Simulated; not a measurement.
## A BaO/NaCl heterostructure: alignment and tunnelling

Is the second crystal in BaO/NaCl a barrier for electrons, for holes, or both? The lead is BaO rock salt(001) and the layer set into it NaCl rock salt(001), on a common net of side 3.96 Å (+0.0 % and -1.6 % against typed lattice constants near PBE's). Layer spacings come from each crystal relaxed along the normal on that net, and the joins take the mean spacing. The first steps treat the bulk crystals alone. PBEsol has lattice constants of its own, so the true strain differs.

Program: an electronic-structure code. Level of theory: PBEsol DFT, plane waves, PAW files, in the first sound run; inputs show where later runs differ. Results are calculated unless marked as measured.

## (1) Starting point

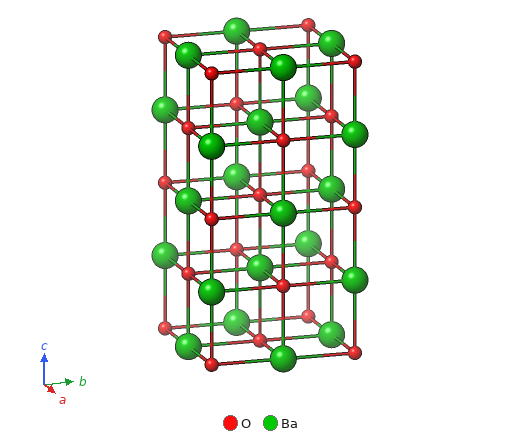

The starting structure, seen slightly off an axis (oxygen red, barium green). 1×1×2 cells are drawn. This picture shows the conventional cell, with its axes. Some periodic images of atoms are drawn too.

## (2) Relaxing along the normal, strain 0.0001, crystal BaO rock salt(001)

The crystal is held to the common net and relaxed along the normal.

Contents of input.yaml:

```yaml
crystal:
  lattice:
    - [3.96, 0.0, 0.0]
    - [0.0, 3.96, 0.0]
    - [0.0, 0.0, 5.5998000051]
  atoms:
    - { symbol: O, position: [0.0, 0.0, 0.0] }
    - { symbol: Ba, position: [0.5, 0.5, 0.0] }
    - { symbol: O, position: [0.5, 0.5, 0.5] }
    - { symbol: Ba, position: [0.0, 0.0, 0.5] }
kpoints:
  mp_grid: { grid: [6, 6, 4] }
scf:
  occupations: { method: fixed }
  max_iter: 120
hamiltonian:
  xc: pbesol
output: {}
relax:
  f_tol: 0.01
  max_steps: 40
  cell: { fix: [a, b, angles] }
```

Run with:

```sh
$ dft run input.yaml --threads 8 --pin off --max-ram 20480MiB --backend cpu --events-out ev --progress --plain --runs-dir out
```

Numbers of over 12 decimals in the logs are rounded to 6 here.

Log:

```text
Engine: dft, x86_64-unknown-linux-gnu
Pseudopotentials: kind: paw
Pseudopotential: O, paw, valence charge 6, recommended cutoff 420 eV (normal), O.paw
Pseudopotential: Ba, paw, valence charge 10, recommended cutoff 420 eV (normal), Ba.paw
Functional definition: PBEsol
  exchange = pbesol_x
  correlation = pbesol_c
Crystal: 4 atoms, lattice volume = 87.814 Å³
Basis set: ecut = 420 eV, 1715 PW (Γ), exchange–correlation on 54×54×80 points (8 copies of the dense FFT grid, shifted against one another)
Bands: 20, of which v1, the nominal top of the filled ones, is band 16 counted from 1 (15 counted from 0)
Symmetry: 32 space group operations
Space group: I4/mmm (ITA 139), of the structure as read, at distance tolerance 4.4e-5 Å
k-points: 30 of 144
Non-local potential: O, projectors of the file, l = 0: 2, l = 1: 2, l = 2: 1
Non-local potential: Ba, projectors of the file, l = 0: 3, l = 1: 2, l = 2: 2, l = 3: 2
PAW form: soft (Blöchl's): semilocal exchange-correlation on the pseudo side does not see the compensation charge
PAW frozen core: O, regenerated for the run's functional, and the local potential with it (the file was generated under x = pbe(κ = 0.804, μ = 0.219515), c = pbe(β = 0.066725))
PAW frozen core: Ba, regenerated for the run's functional, and the local potential with it (the file was generated under x = pbe(κ = 0.804, μ = 0.219515), c = pbe(β = 0.066725))
PAW one-centre angular grid: O, 110 points (default); XC on 64 Gauss nodes
PAW one-centre angular grid: Ba, 194 points (default); XC on 64 Gauss nodes
Initial density: superposition of atomic densities (neutral atoms: chi_scale 0, normalization atom), corrected by the library's trained network
Initial wavefunctions: pseudopotential atomic-orbital guess
Functional: x = pbesol(κ = 0.804, μ = 0.123457), c = pbesol(β = 0.046)
SCF iter   1: F=—  HF=-12852.145922 eV  |F-HF|=—  |Δ(HF+E_count)|=         —  Δρ=1.43e-2  dr2=1.82e-1  ethr=1.77e-3  ⟨swp⟩=4.9  Hψ=2757  notcnv=0  defer=55
preconditioner: auto → Resta (q_TF=auto, 2.306 Å⁻¹)  ε∞=4.2  [insulator: Δε(μ)=1.816 eV  Ē_g=11.761 eV  n_scr=20 (ndim 8)  ℏωp=21.0 eV  f_vac=0.000  ε∞_Penn≈4.2]
SCF iter   2: F=—  HF=-12852.117070 eV  |F-HF|=—  |Δ(HF+E_count)|=   2.89e-2  Δρ=7.84e-3  dr2=4.07e-2  ethr=5.69e-4  ⟨swp⟩=2.2  Hψ=1295  notcnv=0  defer=56
SCF iter   3: F=—  HF=-12852.108778 eV  |F-HF|=—  |Δ(HF+E_count)|=   8.29e-3  Δρ=9.86e-4  dr2=7.39e-4  ethr=1.27e-4  ⟨swp⟩=2.0  Hψ=909  notcnv=0  defer=54
SCF iter   4: F=—  HF=-12852.108918 eV  |F-HF|=—  |Δ(HF+E_count)|=   1.39e-4  Δρ=1.22e-4  dr2=1.05e-5  ethr=2.31e-6  ⟨swp⟩=2.9  Hψ=1127  notcnv=0  defer=58
SCF iter   5: F=—  HF=-12852.108921 eV  |F-HF|=—  |Δ(HF+E_count)|=   3.71e-6  Δρ=4.53e-5  dr2=1.66e-6  ethr=3.28e-8  ⟨swp⟩=2.7  Hψ=1037  notcnv=0  defer=27
SCF iter   6: F=-12852.108923 eV  HF=-12852.108923 eV  |F-HF|=5.88e-8  |Δ(HF+E_count)|=   1.21e-6  Δρ=5.56e-6  dr2=2.62e-8  ethr=3.13e-10  ⟨swp⟩=4.0  Hψ=2726  notcnv=0
SCF 1 converged in 6 iterations: F = -12852.108923 eV  dr2 = 2.62e-8
  greatest PAW one-centre occupation: 0.955 electrons in one spin orbital (limit 2), on the Ba atom at site 3 (counted from 0), in its partial waves of l = 0
relax step   1: F+E_penalty+E_count = -12852.10892263 eV  Δ(F+E_penalty+E_count) = +0.000e0 eV  max|allowed force component| = 3.408e-30 eV/Å  Δτ_max = 0.0000 Å  P = -4.043 GPa  Ω = 87.814 Å³  fix = [a, b, alpha, beta, gamma]  reactions: a -4.048, b -4.048 GPa  (6 SCF iters, dr2 threshold 1.00e-7 eV, accepted)
Crystal: 4 atoms, lattice volume = 83.533 Å³
Basis set: ecut = 420 eV, 1625 PW (Γ), exchange–correlation on 54×54×80 points (8 copies of the dense FFT grid, shifted against one another)
Initial density: handed on by an earlier stage of this run
Initial wavefunctions: those handed on with the density
iter 1 solved again at ethr=3.23e-5 eV; its pass at ethr=3.10e-3 eV (dr2=1.03e-2 eV) is discarded
SCF iter   1: F=—  HF=-12852.144983 eV  |F-HF|=—  |Δ(HF+E_count)|=         —  Δρ=4.80e-3  dr2=1.07e-2  ethr=3.23e-5  ⟨swp⟩=2.0  Hψ=3670  notcnv=0  defer=54
preconditioner: auto → Resta (q_TF=auto, 2.325 Å⁻¹)  ε∞=4.2  [insulator: Δε(μ)=1.598 eV  Ē_g=11.947 eV  n_scr=18 (ndim 8)  ℏωp=21.5 eV  f_vac=0.000  ε∞_Penn≈4.2]
SCF iter   2: F=—  HF=-12852.142958 eV  |F-HF|=—  |Δ(HF+E_count)|=   2.02e-3  Δρ=2.46e-3  dr2=3.64e-3  ethr=3.23e-5  ⟨swp⟩=2.4  Hψ=900  notcnv=0  defer=51
SCF iter   3: F=—  HF=-12852.142831 eV  |F-HF|=—  |Δ(HF+E_count)|=   1.27e-4  Δρ=1.91e-3  dr2=2.85e-3  ethr=1.14e-5  ⟨swp⟩=2.3  Hψ=1095  notcnv=0  defer=58
SCF iter   4: F=—  HF=-12852.142320 eV  |F-HF|=—  |Δ(HF+E_count)|=   5.10e-4  Δρ=3.65e-4  dr2=5.42e-5  ethr=8.91e-6  ⟨swp⟩=2.1  Hψ=940  notcnv=0  defer=53
SCF iter   5: F=—  HF=-12852.142356 eV  |F-HF|=—  |Δ(HF+E_count)|=   3.58e-5  Δρ=5.74e-5  dr2=2.65e-6  ethr=1.69e-7  ⟨swp⟩=2.1  Hψ=1029  notcnv=0  defer=39
SCF iter   6: F=-12852.142357 eV  HF=-12852.142357 eV  |F-HF|=7.39e-8  |Δ(HF+E_count)|=   6.69e-7  Δρ=8.72e-6  dr2=5.21e-8  ethr=1.25e-9  ⟨swp⟩=5.4  Hψ=2639  notcnv=0
SCF 2 converged in 6 iterations: F = -12852.142357 eV  dr2 = 5.21e-8
relax step   2: F+E_penalty+E_count = -12852.14235679 eV  Δ(F+E_penalty+E_count) = -3.343e-2 eV  max|allowed force component| = 6.348e-31 eV/Å  Δτ_max = 0.0000 Å  P = -0.218 GPa  Ω = 83.533 Å³  energy of the carried Pulay correction = +8.078e-3 eV  fix = [a, b, alpha, beta, gamma]  reactions: a -1.742, b -1.742 GPa  (6 SCF iters, dr2 threshold 4.00e-7 eV, accepted)
Crystal: 4 atoms, lattice volume = 85.298 Å³
Basis set: ecut = 420 eV, 1651 PW (Γ), exchange–correlation on 54×54×80 points (8 copies of the dense FFT grid, shifted against one another)
iter 1 solved again at ethr=7.47e-6 eV; its pass at ethr=3.10e-3 eV (dr2=2.39e-3 eV) is discarded
SCF iter   1: F=—  HF=-12852.151498 eV  |F-HF|=—  |Δ(HF+E_count)|=         —  Δρ=2.16e-3  dr2=2.21e-3  ethr=7.47e-6  ⟨swp⟩=2.2  Hψ=3386  notcnv=0  defer=28
automatic band count: iteration 1 solves 19 bands in place of 20: the levels show a gap, and the empty bands left out lie too high to hold charge; the band table lists the bands solved (type scf.n_extra_bands for more)
preconditioner: auto → Resta (q_TF=auto, 2.317 Å⁻¹)  ε∞=4.4  [insulator: Δε(μ)=1.742 eV  Ē_g=11.573 eV  n_scr=20 (ndim 8)  ℏωp=21.3 eV  f_vac=0.000  ε∞_Penn≈4.4]
SCF iter   2: F=—  HF=-12852.151082 eV  |F-HF|=—  |Δ(HF+E_count)|=   4.16e-4  Δρ=1.09e-3  dr2=7.22e-4  ethr=6.91e-6  ⟨swp⟩=2.2  Hψ=783  notcnv=0  defer=26
SCF iter   3: F=—  HF=-12852.151051 eV  |F-HF|=—  |Δ(HF+E_count)|=   3.01e-5  Δρ=8.08e-4  dr2=5.33e-4  ethr=2.26e-6  ⟨swp⟩=2.0  Hψ=1046  notcnv=0  defer=26
SCF iter   4: F=—  HF=-12852.150964 eV  |F-HF|=—  |Δ(HF+E_count)|=   8.80e-5  Δρ=1.64e-4  dr2=1.18e-5  ethr=1.67e-6  ⟨swp⟩=2.0  Hψ=879  notcnv=0  defer=22
SCF iter   5: F=—  HF=-12852.150975 eV  |F-HF|=—  |Δ(HF+E_count)|=   1.14e-5  Δρ=2.68e-5  dr2=6.17e-7  ethr=3.68e-8  ⟨swp⟩=2.3  Hψ=1020  notcnv=0  defer=5
SCF iter   6: F=-12852.150975 eV  HF=-12852.150975 eV  |F-HF|=1.22e-8  |Δ(HF+E_count)|=   1.36e-7  Δρ=3.92e-6  dr2=1.03e-8  ethr=1.25e-9  ⟨swp⟩=4.9  Hψ=2370  notcnv=0
SCF 3 converged in 6 iterations: F = -12852.150975 eV  dr2 = 1.03e-8
relax step   3: F+E_penalty+E_count = -12852.15097504 eV  Δ(F+E_penalty+E_count) = -8.618e-3 eV  max|allowed force component| = 1.294e-30 eV/Å  Δτ_max = 0.0000 Å  P = -2.012 GPa  Ω = 85.298 Å³  energy of the carried Pulay correction = +4.698e-3 eV  fix = [a, b, alpha, beta, gamma]  reactions: a -2.761, b -2.761 GPa  (6 SCF iters, dr2 threshold 4.00e-7 eV, accepted)
[...]
relax step   4: F+E_penalty+E_count = -12852.15201926 eV  Δ(F+E_penalty+E_count) = -1.044e-3 eV  max|allowed force component| = 1.923e-30 eV/Å  Δτ_max = 0.0000 Å  P = -1.736 GPa  Ω = 85.005 Å³  energy of the carried Pulay correction = +5.255e-3 eV  fix = [a, b, alpha, beta, gamma]  reactions: a -2.598, b -2.598 GPa  (4 SCF iters, dr2 threshold 4.00e-7 eV, accepted)
[...]
relax step   5: F+E_penalty+E_count = -12852.14815959 eV  Δ(F+E_penalty+E_count) = +3.860e-3 eV  max|allowed force component| = 2.249e-30 eV/Å  Δτ_max = 0.0000 Å  P = -1.824 GPa  Ω = 85.005 Å³  fix = [a, b, alpha, beta, gamma]  reactions: a -2.656, b -2.656 GPa  stress off target by 1.62e-1 GPa on what of the cell is left free  SCF on the basis re-selected at this cell (its energy is not comparable with the rows above)  (6 SCF iters)
[...]
relax step   6: F+E_penalty+E_count = -12852.14837706 eV  Δ(F+E_penalty+E_count) = -2.175e-4 eV  max|allowed force component| = 1.597e-29 eV/Å  Δτ_max = 0.0000 Å  P = -1.738 GPa  Ω = 84.914 Å³  energy of the carried Pulay correction = +1.712e-4 eV  fix = [a, b, alpha, beta, gamma]  reactions: a -2.606, b -2.606 GPa  (4 SCF iters, dr2 threshold 6.54e-8 eV, accepted)
iter 1 solved again at ethr=9.48e-7 eV; its pass at ethr=3.10e-3 eV (dr2=3.03e-4 eV) is discarded
SCF iter   1: F=—  HF=-12852.148194 eV  |F-HF|=—  |Δ(HF+E_count)|=         —  Δρ=9.76e-6  dr2=3.43e-8  ethr=9.48e-7  ⟨swp⟩=2.1  Hψ=4115  notcnv=0  defer=58
eigensolver tolerance schedule: the retry pair's looser diagonalisation over-reported the residual by 8857.92 of it (diagonalisation noise at an unbounded share of the residual, at the tolerance the schedule requests for it); recorded, not acted on — ethr = c·dr2/N_el stays at c = 1.0e-1
preconditioner: auto → Resta (q_TF=auto, 2.319 Å⁻¹)  ε∞=4.2  [insulator: Δε(μ)=1.719 eV  Ē_g=11.918 eV  n_scr=18 (ndim 8)  ℏωp=21.3 eV  f_vac=0.000  ε∞_Penn≈4.2]
SCF iter   2: F=—  HF=-12852.148203 eV  |F-HF|=—  |Δ(HF+E_count)|=   9.54e-6  Δρ=6.15e-6  dr2=1.50e-8  ethr=1.07e-10  ⟨swp⟩=3.1  Hψ=1447  notcnv=0  defer=42
SCF iter   3: F=—  HF=-12852.148203 eV  |F-HF|=—  |Δ(HF+E_count)|=   1.99e-8  Δρ=7.17e-6  dr2=3.96e-8  ethr=4.69e-11  ⟨swp⟩=2.0  Hψ=1020  notcnv=0  defer=42  recentre
SCF iter   4: F=—  HF=-12852.148203 eV  |F-HF|=—  |Δ(HF+E_count)|=   6.99e-9  Δρ=2.03e-6  dr2=2.76e-9  ethr=4.69e-11  ⟨swp⟩=2.0  Hψ=940  notcnv=0  defer=42
SCF iter   5: F=—  HF=-12852.148203 eV  |F-HF|=—  |Δ(HF+E_count)|=  7.46e-11  Δρ=4.92e-7  dr2=1.65e-10  ethr=8.62e-12  ⟨swp⟩=2.0  Hψ=980  notcnv=0  defer=42
SCF iter   6: F=-12852.148203 eV  HF=-12852.148203 eV  |F-HF|=2.18e-11  |Δ(HF+E_count)|=  2.55e-11  Δρ=2.29e-7  dr2=3.20e-11  ethr=1.00e-12  ⟨swp⟩=3.3  Hψ=2290  notcnv=0
SCF 7 converged in 6 iterations: F = -12852.148203 eV  dr2 = 3.20e-11
relax step   7: F+E_penalty+E_count = -12852.14820334 eV  Δ(F+E_penalty+E_count) = +1.737e-4 eV  max|allowed force component| = 2.441e-29 eV/Å  Δτ_max = 0.0000 Å  P = -1.740 GPa  Ω = 84.914 Å³  fix = [a, b, alpha, beta, gamma]  reactions: a -2.607, b -2.607 GPa  stress off target by 7.85e-3 GPa on what of the cell is left free  SCF on the basis re-selected at this cell (its energy is not comparable with the rows above)  (6 SCF iters)
basis re-selected at this cell: Δ(F+E_penalty+E_count) = +1.737e-4 eV, ΔP = -0.002 GPa vs the last step (what re-selecting the basis moved, of the pressure what is left beyond the Pulay correction that the steps carried, after the strain that the cell walked since its last selection, with what the two solves' SCF thresholds leave and, on support functions, any second-order correction that the steps lacked; it is no m [...]
SCF converged after 6 iterations
Free energy (F): -12852.148203 eV
Harris-Foulkes:  -12852.148203 eV  (|F-HF|=2.18e-11)
Internal energy: -12852.148203 eV  (E = F + TS)
E sigma→0 (E₀):  -12852.148203 eV
Fermi energy:    8.568465 eV
--- Per-component energies (eV) ---
  E_band       = -33.433579
  E_kinetic    = 687.749198
  E_local      = -1123.180557  (includes V_loc(G=0)·N_el)
  E_nonlocal   = 213.253128
  E_hartree    = 397.502764
  E_xc         = -482.644866
  E_vxc        = -462.375901  (∫ρ·V_xc dr)
  E_paw        = -10584.496005  (= ΣΔE_a)
  E_vpaw       = -143.889889  (= ΣTr[D̂ρ^β])
  E_aug_tail   = 0.004758  (compensation charges beyond the density's cutoff)
  E_ewald      = -1960.710065
  E_core_change = 0.373442  (= ΣΔE_core)
  E_smearing   = -0.000000  (= −TS)
  E_closure    = 0.000000  (closes the sum)
  Σ components = -12852.148203   (vs F -12852.148203, Δ=0.00e0)
--- Forces (eV/Å), atoms counted from 1 ---
  atom   1  O      0.00000000     0.00000000     0.00000000
  atom   2  Ba     0.00000000     0.00000000     0.00000000
  atom   3  O     -0.00000000     0.00000000    -0.00000000
  atom   4  Ba     0.00000000     0.00000000     0.00000000
  max |Σ_I F_I| component: 4.71e-29 eV/Å
--- Stress (GPa, compression-positive) ---
       -2.606699      -0.000000       0.000000
       -0.000000      -2.606699       0.000000
        0.000000       0.000000      -0.007855
  P = ⅓ Tr σ = -1.7404 GPa (-17.404 kbar)
--- Relaxed structure (5 steps of the walk, 5 accepted, 2 SCFs on fresh bases) ---
  F+E_penalty+E_count = -12852.14820334 eV   max|allowed force component| = 2.441e-29 eV/Å   (the final SCF, on the basis selected at the relaxed cell)
  cell:  # Å, volume = 84.9144 Å³
    - [3.96, 0, 0.0]
    - [0, 3.96, 0.0]
    - [0.0, 0.0, 5.414907]
  atoms:
    - { symbol: O, position: [0, 0, 0.0] }
    - { symbol: Ba, position: [0.500000, 0.500000, 0.0] }
    - { symbol: O, position: [0.500000, 0.500000, 0.500000] }
    - { symbol: Ba, position: [0, 0, 0.500000] }
```

The job ended after 1.3 s (8 threads of AMD EPYC 9R45, shared host; peak memory 0.6 GiB; 7.2 s of CPU time).

Step by step:

```csv
step,energy less that of the first step (eV),largest force component (eV/Å),pressure (GPa),volume (Å³)
1,0.0000,0.0000,-4.04,87.81
2,-0.0334,0.0000,-0.22,83.53
3,-0.0421,0.0000,-2.01,85.30
4,-0.0431,0.0000,-1.74,85.00
5*,-0.0392,0.0000,-1.82,85.00
6,-0.0395,0.0000,-1.74,84.91
7*,-0.0393,0.0000,-1.74,84.91
```

Relaxation steps marked * repeat the geometry before them on a plane-wave basis chosen anew for their cell, so energy and pressure can jump there.

The run keeps the 32 symmetry operations that it works with, so distortions that break them were not tested.

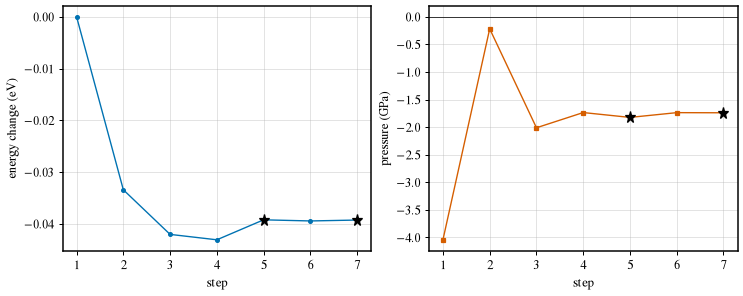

Energy and pressure along the relaxation. Stars mark steps on a basis chosen anew.

```csv
cell as run,before,after,change
a (Å),3.960,3.960,+0.0 %
b (Å),3.960,3.960,+0.0 %
c (Å),5.600,5.415,-3.3 %
volume (Å³/atom),21.95,21.23,-3.3 %
```

The relaxed structure:

```cif
data_structure
_symmetry_space_group_name_H-M 'P 1'
_symmetry_Int_Tables_number 1
_cell_length_a 3.9600
_cell_length_b 3.9600
_cell_length_c 5.4149
_cell_angle_alpha 90.000
_cell_angle_beta 90.000
_cell_angle_gamma 90.000
_cell_volume 84.91
loop_
_atom_site_label
_atom_site_type_symbol
_atom_site_fract_x
_atom_site_fract_y
_atom_site_fract_z
_atom_site_occupancy
O1 O 0.00000 0.00000 0.00000 1
Ba2 Ba 0.50000 0.50000 0.00000 1
O3 O 0.50000 0.50000 0.50000 1
Ba4 Ba 0.00000 0.00000 0.50000 1
```

This step gave:

```yaml
free_energy: -12852.1482 eV
fermi_energy: 8.568 eV
pressure: -1.740 GPa
```

The cell shrank by 3.3 % in volume.

## (3) The bulk crystal and its band edges, strain 0.0001, crystal BaO rock salt(001)

The band edges of this cell are searched, off the mesh as well.

Contents of input.yaml:

```yaml
crystal:
  lattice:
    - [3.96, 0.0, 0.0]
    - [0.0, 3.96, 0.0]
    - [0.0, 0.0, 5.4149074131]
  atoms:
    - { symbol: O, position: [0.0, 0.0, 0.0] }
    - { symbol: Ba, position: [0.5, 0.5, 0.0] }
    - { symbol: O, position: [0.5, 0.5, 0.5] }
    - { symbol: Ba, position: [0.0, 0.0, 0.5] }
kpoints:
  mp_grid: { grid: [6, 6, 6] }
  band_path: { path: [VBM, CBM], npoints: 24 }
scf:
  occupations: { method: fixed }
  max_iter: 120
hamiltonian:
  xc: pbesol
output:
  eigenvalues: true
checkpoint:
  write: BaO.run
  compress: false
  write_wavefunctions: false
```

Log:

```text
[...]
Crystal: 4 atoms, lattice volume = 84.914 Å³
Basis set: ecut = 420 eV, 1651 PW (Γ)
Bands: 20, of which v1, the nominal top of the filled ones, is band 16 counted from 1 (15 counted from 0)
Symmetry: 32 space group operations
[...]
k-points: 40 of 216
[...]
SCF iter   1: F=—  HF=-12852.185594 eV  |F-HF|=—  |Δ(HF+E_count)|=         —  Δρ=1.44e-2  dr2=1.77e-1  ethr=1.77e-3  ⟨swp⟩=4.8  Hψ=3726  notcnv=0  defer=74
[...]
SCF iter   6: F=-12852.149047 eV  HF=-12852.149047 eV  |F-HF|=6.11e-8  |Δ(HF+E_count)|=   9.90e-7  Δρ=6.62e-6  dr2=3.72e-8  ethr=3.13e-10  ⟨swp⟩=4.7  Hψ=3580  notcnv=0
SCF 1 converged in 6 iterations: F = -12852.149047 eV  dr2 = 3.72e-8
[...]
NSCF: frozen V_eff on 40 k-points
[...]
SCF converged after 6 iterations
Free energy (F): -12852.149047 eV
[...]
Internal energy: -12852.149047 eV  (E = F + TS)
E sigma→0 (E₀):  -12852.149047 eV
Fermi energy:    8.567947 eV
[...]
--- Band table (eV; the first three rows and the last of 40) ---
  k-point 0: bands = [... 12 lower, 8.0743, 8.1666, 8.1666, 8.5679, 10.2881, 11.8166, 13.0478, 13.0478]
  k-point 1: bands = [... 12 lower, 7.8940, 8.1262, 8.1262, 8.2197, 10.4053, 12.1342, 12.8504, 13.3408]
  k-point 2: bands = [... 12 lower, 7.8878, 7.8878, 8.0303, 8.0303, 10.7525, 12.0523, 12.7345, 14.0306]
  k-point 39: bands = [... 12 lower, 8.0925, 8.0925, 8.0925, 8.0925, 13.0543, 13.0543, 13.0543, 13.0543]
```

Elapsed: 0.7 s, on 8 threads; peak memory 0.57 GiB; 3.8 s of CPU time.

This step gave:

| Quantity | Value |
| --- | --- |
| free energy | -12852.1490 eV |
| gap on the k-mesh | 1.720 eV |
| gap on path | 1.720 eV, by band count; negative where bands overlap |
| edge places on path | 0, 0 1/A along the path |

Levels at VBM (eV): -0.66, -0.66, -0.49, -0.40, -0.40, 0.00, 1.72, 3.25, 4.48, 4.48.

The searched edges give 1.72 eV, as on the mesh.

(Part 1 of 5 ends here.)

[Logs are printed without paths, hosts, clocks, repeated set-up lines and the standing remarks that a program may print on its own settings, such as how far it seeks lower states.]

[Hosts, paths, dates, database ids (printed as entryN), source tags and the programs' standing remarks are cut or masked in the printed files.]
